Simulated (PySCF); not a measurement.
The calculation's input:

```
{"job": {"kind": "nmr", "xc": "PBE0", "basis": "pcSseg-1"}, "charge": 0, "multiplicity": 1}
C     -1.703277     0.828821     2.035794
C     -1.499047    -0.152827     1.177906
N     -0.730584    -0.105043    -0.025564
C     -1.519496    -0.642822    -1.139224
C     -0.272339     1.239290    -0.369333
B      0.589138    -1.111918     0.248442
S      1.658656    -1.066211    -1.320149
C      3.093005    -0.090997    -0.763639
H     -2.277817     0.650082     2.926886
H     -1.317506     1.825277     1.917929
H     -1.903418    -1.137483     1.363745
H     -1.886717    -1.634573    -0.885573
H     -0.875571    -0.729311    -2.013599
H     -2.365167     0.011583    -1.362087
H      0.306892     1.178676    -1.289794
H      0.368603     1.620380     0.422588
H     -1.119256     1.913373    -0.515556
H      1.171265    -0.657192     1.173269
H      0.142979    -2.195989     0.410481
H      3.553258    -0.589885     0.084204
H      2.784024     0.912925    -0.484792
H      3.791963    -0.046772    -1.592785
```

Command:

```sh
OMP_NUM_THREADS=1 python probes_run.py task.json out
```

Geometry: GFN2-xTB.

Theory: PBE0/pcSseg-1, SCF density, gas phase, non-relativistic (PySCF).

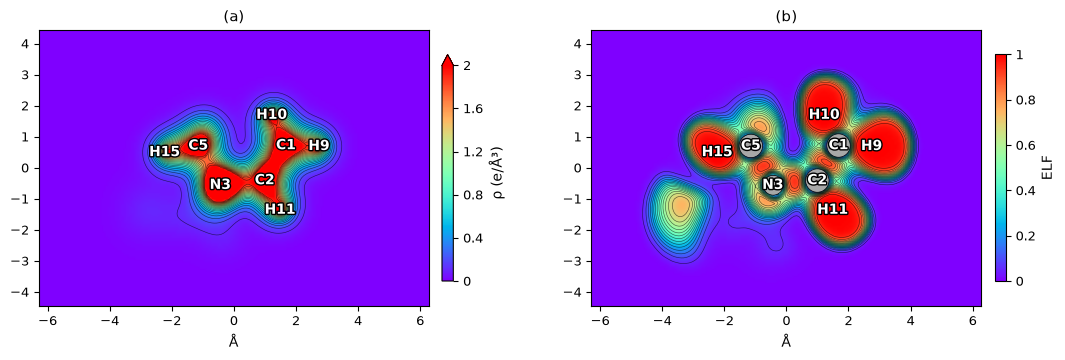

C$_{5}$H$_{14}$BNS (SMILES C=C[N+](C)(C)[BH2-]SC). (a) total electron density; (b) electron localisation function on the plane of atoms N3, C2 and H11. Grey discs cover the atomic cores in the ELF map.

### What do the fields say about this system?

- The section cuts through C, N and H sites.
- C–C (1.32 Å): ρ is about 2.3 e/Å³ halfway; the ELF peaks at about 0.90 between the atoms: a multiple bond.
- C–N (1.43 Å): ρ at the midpoint is about 2 e/Å³; the ELF peaks at about 0.95 between the atoms: a covalent bond.
- C–H (1.08 Å): ρ is about 2.1 e/Å³ halfway; the ELF climbs to about 1 towards the hydrogen, as it does in any bond to H (a covalent bond by its length).

Timing: the PBE0/pcSseg-1 NMR shielding run behind this (22 atoms in its input) needed 98 s (wall time) on one thread of Intel Xeon at 2.5 GHz, with a peak memory of 1 GiB. The host was shared, so the time is rough.
